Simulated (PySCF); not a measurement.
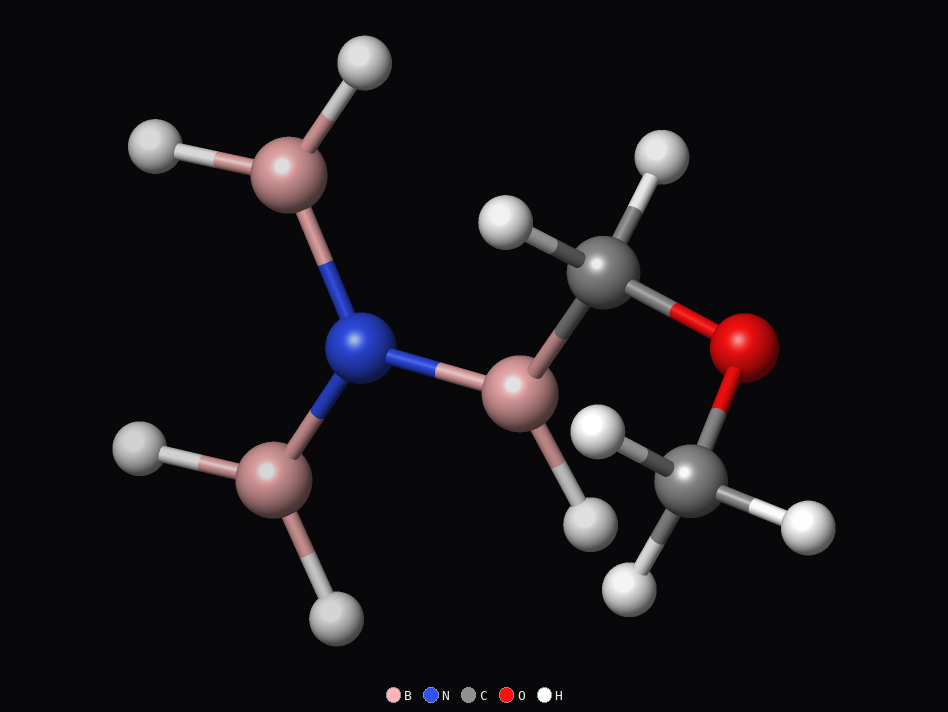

Computed geometry: GFN2-xTB optimisation. No frequency run is at hand to confirm it as a minimum. Properties computed with CAM-B3LYP/def2-SVPD, gas phase (PySCF 2.14.0). Excitations: vertical, linear response.

What does the calculation give?

The species is C2H10B3NO (`BN(B)BCOC`).
- dipole moment: 1.10 D
- HOMO energy (Kohn–Sham orbital): −8.64 eV
- LUMO energy (Kohn–Sham orbital): −0.59 eV
- HOMO–LUMO gap: 8.05 eV
- mean static polarisability: 76.9 bohr³
- lowest vertical singlet excitation: 4.96 eV
- its oscillator strength: 0.004
- brightest of the 8 lowest singlets: 7.20 eV
- its oscillator strength: 0.04

The geometry is semi-empirical. Around B such bond lengths and angles can be off by a tenth of an ångström or more and by several degrees, and values that hang on the shape move with them.

The TDDFT CAM-B3LYP/def2-SVPD run behind this (17 atoms in its input) needed 2.3 min of wall time on one thread of Intel Xeon at 2.5 GHz, with a peak memory of 0.98 GiB. The host was shared with other jobs.
